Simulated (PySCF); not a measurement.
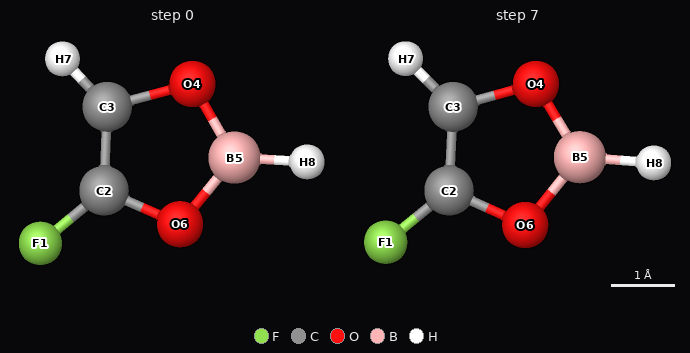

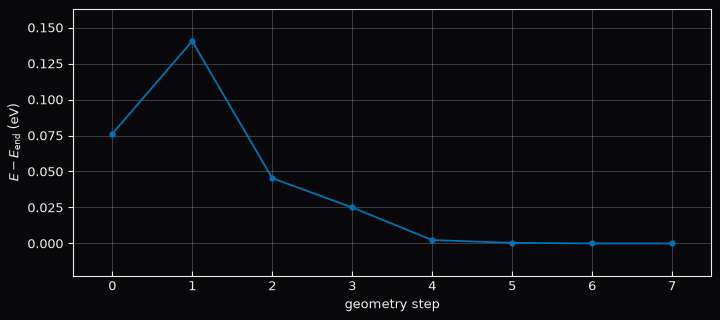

First and last geometry of a relaxation of C₂H₂BFO₂, with the history of the run. A ball-and-stick model, seen face on.

The start comes from GFN2-xTB. Its atoms were then displaced at random by about 0.01 Å.

Method: PySCF 2.14.0, density-fitted response routines, PBE0-D3(BJ)/def2-SVP geometry optimisation, gas phase. 

**What do the curves and the structures tell?**

It converged. The largest moves after the best rigid fit, 0.032 Å, are those of H7 and H8. By element the largest moves are H 0.032 Å, O 0.025 Å, F 0.019 Å, C 0.016 Å, B 0.010 Å. Among the contacts that change: C3–O4 1.414 → 1.376 Å, C3–H7 1.049 → 1.085 Å, B5–H8 1.173 → 1.194 Å, B5–O6 1.369 → 1.387 Å. Among the angles between lasting bonds that change: O4–B5–H8 123.6° → 125.8°, C2–C3–H7 134.7° → 132.4°. Over 7 geometry steps the energy falls by 0.076 eV.

```json
{"step": "0", "E − E(0), eV": "0.0000"}
{"step": "1", "E − E(0), eV": "0.0644"}
{"step": "2", "E − E(0), eV": "-0.0308"}
{"step": "3", "E − E(0), eV": "-0.0511"}
{"step": "4", "E − E(0), eV": "-0.0738"}
{"step": "5", "E − E(0), eV": "-0.0757"}
{"step": "6", "E − E(0), eV": "-0.0761"}
{"step": "7", "E − E(0), eV": "-0.0761"}
```

Timing: the PBE0-D3(BJ)/def2-SVP geometry optimisation behind this (8 atoms in its input) needed 24 s (wall time) on one thread of Arm Neoverse V1, with a peak memory of 0.39 GiB. The host was shared with other jobs, which can slow a run.
